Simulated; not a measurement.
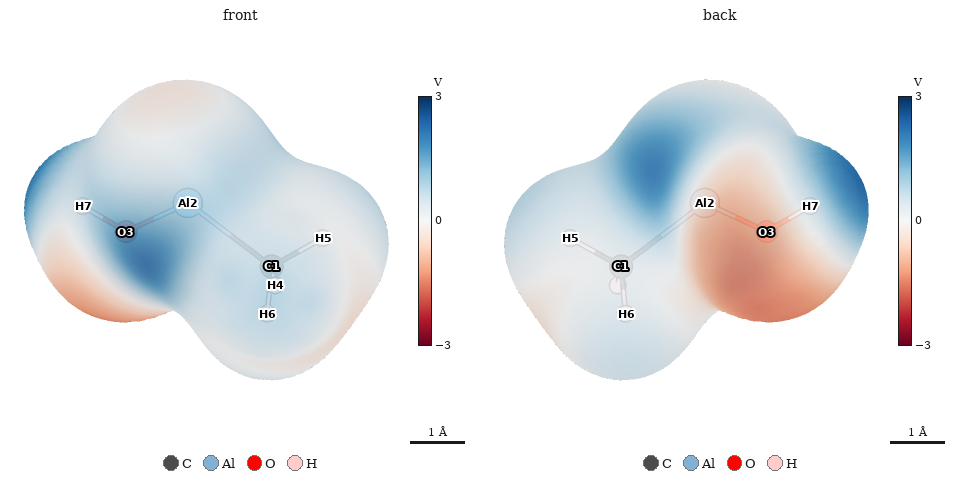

*CH4AlO (SMILES [CH3][Al][OH]) (doublet). The molecular electrostatic potential painted on the density surface at 0.002 e/bohr³, seen from the front and from behind; red is negative and blue positive.*

Geometry: r2SCAN-D4/def2-SVP.

Level of theory: isolated molecule in a Gaussian basis; Kohn-Sham density functional theory, functional PBE0.

Input

```
crystal:
  periodic: [false, false, false]
  atoms:
    - {symbol: C, position_ang: [-2.326636, -0.608935, -0.492034]}
    - {symbol: Al, position_ang: [-0.873796, 0.534192, 0.182708]}
    - {symbol: O, position_ang: [0.516718, 0.643588, -0.819625]}
    - {symbol: H, position_ang: [-3.259617, -0.036797, -0.627895]}
    - {symbol: H, position_ang: [-2.550505, -1.431521, 0.207588]}
    - {symbol: H, position_ang: [-2.034289, -1.042289, -1.463624]}
    - {symbol: H, position_ang: [1.300169, 1.163712, -0.617411]}
basis:
  gaussian:
    orbitals: def2-TZVPD
total_charge: 0
magnetization:
  spin_polarized: true
  initial_magnetization: 1
hamiltonian:
  xc: {name: PBE0}
output: {forces: true, orbitals: {seedname: orbitals}}
```

Command:

```sh
dft run input.yaml --threads 1 --pin off --max-ram 2610MiB --events-out events.jsonl --progress --plain --runs-dir runs
```

> Where is the surface potential most negative and most positive?

The most negative region (about −1.5 V, or −35 kcal/mol for a unit charge) lies over O3, the most positive (about +2.3 V, or +53 kcal/mol for a unit charge) over H7. O3 is a likely acceptor of a hydrogen bond.

> How polar is the molecule by this calculation?

Its dipole moment is 0.83 D.

Timing: the run behind this (7 atoms in its input) took 13 s on one thread of Intel Xeon at 2.5 GHz (Skylake/Cascade Lake). The host was shared, and the program was a development build.
